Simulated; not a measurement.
# Work function of Mg(0001) under Cl

PBE in the unnamed code; the work function is that of the covered face.

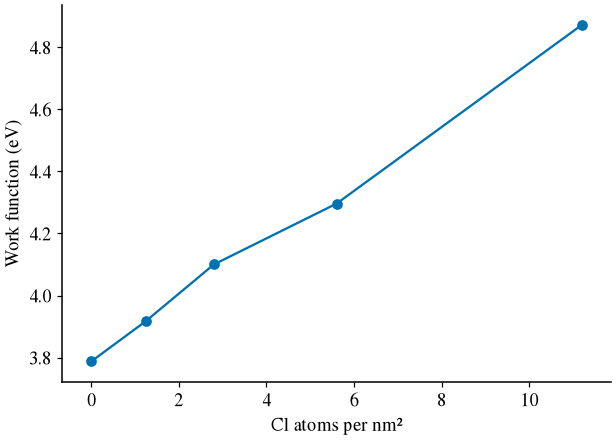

The clean face has 3.79 eV. With Cl the work function rises to 4.87 eV at 11.2 per nm², the densest layer that was run. Cl was placed in fcc hollows in every run. Whether layers this dense form on the real surface, or with other sites, isn't tested.

Values given without a source come from calculations.

Measured cost of this study's runs, whether or not they are used above (unnamed code, PBE, cutoff 420 eV), all on 4 threads of Arm Neoverse V1, shared host:

| run | formula | atoms | k-mesh | wall time |
| --- | --- | --- | --- | --- |
| relaxation of atoms | Mg | 4 | 12×12×1 | 3.7 s |
| relaxation of atoms | Mg36Cl | 37 | 4×4×1 | 4.4 min |
| relaxation of atoms and DOS | Mg16Cl | 17 | 6×6×1 | 58 s |
| relaxation of atoms and DOS | Mg8Cl | 18 | 6×6×1 | 2.5 min |
| relaxation of atoms | Mg4Cl | 5 | 12×12×1 | 7.5 s |
